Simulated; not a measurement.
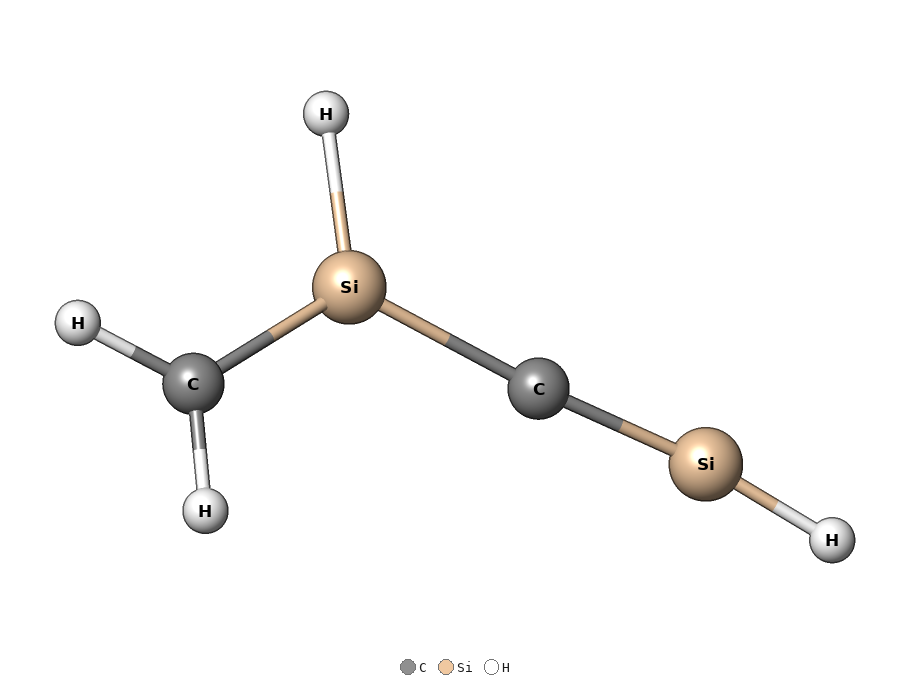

Starting geometry of the run.

Input file:

```yaml
crystal:
  periodic: [false, false, false]
  atoms:
    - {symbol: C, position_ang: [-0.666395, 1.764053, -0.929706]}
    - {symbol: Si, position_ang: [0.698675, 0.557337, -0.311146]}
    - {symbol: C, position_ang: [0.263553, -1.146050, 0.615239]}
    - {symbol: Si, position_ang: [0.043337, -2.693170, 1.372704]}
    - {symbol: H, position_ang: [-0.414207, 2.811806, -1.487377]}
    - {symbol: H, position_ang: [-1.844965, 1.516391, -0.780573]}
    - {symbol: H, position_ang: [2.288988, 0.953031, -0.544523]}
    - {symbol: H, position_ang: [-0.368986, -3.763397, 2.065383]}
basis:
  gaussian: {orbitals: def2-SVP}
hamiltonian: {xc: pbe, dispersion: d4}
relax: {f_tol: 0.03, max_steps: 250}
```

It was started with:

```sh
dft run in.yaml --threads 2 --pin off --events-out ev --progress --plain --max-ram 4352MiB
```

Output (its end):

```
mean field -17872.06126864 eV, -656.7861375043 hartree, gradient 1.1e-5 eV, S^2 0.000000; 2 other end points of the search recorded, 0 dependent functions left out
the calculation of the forces begins
reference -17872.06130406 eV, -656.7861388058 hartree; 22, 22 occupied and 62, 62 virtual orbitals, 940 factors
Total energy: -17872.26213203 eV, -656.7935190979 hartree
Atom 0 at    -0.600597     1.597251    -0.832295 Å, force    -0.018932     0.018034     0.007583 eV/Å
Atom 1 at     0.629314     0.483944    -0.288677 Å, force     0.010078     0.016981    -0.027583 eV/Å
Atom 2 at     0.234149    -1.025878     0.573610 Å, force    -0.003509    -0.020723     0.020121 eV/Å
Atom 3 at     0.039151    -2.676936     0.814764 Å, force    -0.002402    -0.001725    -0.002076 eV/Å
Atom 4 at    -0.366748     2.581462    -1.270618 Å, force     0.010381    -0.001966     0.003710 eV/Å
Atom 5 at    -1.671563     1.359073    -0.729643 Å, force     0.003595    -0.013482    -0.004616 eV/Å
Atom 6 at     2.063095     0.887114    -0.449992 Å, force    -0.000004    -0.001441     0.002786 eV/Å
Atom 7 at    -0.326800    -3.206029     2.182851 Å, force     0.000793     0.004322     0.000075 eV/Å
Dipole moment:    -0.005062    -0.071806     0.000551 e Å
```

Timing: the calculation behind this (8 atoms in its input) took 38 s of wall time on 2 threads of AMD EPYC 7571. The host was shared, and the program was a development build.
